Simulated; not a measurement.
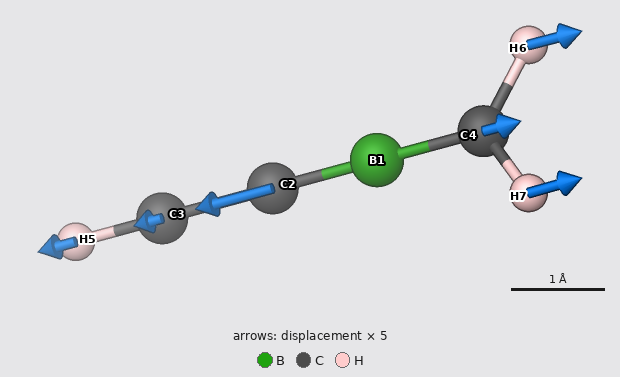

This is a relaxation of C3H3B. The starting structure is drawn; blue arrows show the displacements, magnified 5 times. The two geometries are superimposed by the best rigid fit.

Style: ball-and-stick. Shown at a tilt.



These are results of RKS PBE-D4/def2-SVP, not measurements. (force threshold 0.03 eV/Å; at most 250 steps)

Q: Which element moves most?

A: Carbon: up to 0.19 Å, against 0.13 Å for hydrogen.

Q: What did the optimiser do to the structure, and how much energy did it gain?

A: Over 4 geometry steps the energy falls by 1.690 eV. The largest force component goes from 18 to 0.0018 eV/Å. The atom that moves furthest after the best rigid fit is C2 (0.19 Å). By element the largest moves are C 0.19 Å, H 0.13 Å. B stays in place. Among the contacts that change: B1–C2 1.278 → 1.469 Å, C2–C3 1.355 → 1.235 Å, B1–C4 1.306 → 1.400 Å, C3–H5 1.060 → 1.083 Å. Bond angles that change, for instance: H6–C4–H7 118.5° → 115.0°.

The run behind this (7 atoms in its input) took 3.6 s of wall time on 2 threads of Arm Neoverse V2. Launch command: `dft run in.yaml --threads 2 --pin off --events-out ev --progress --plain --max-ram 4352MiB`. The host was shared, and the program was a development build.
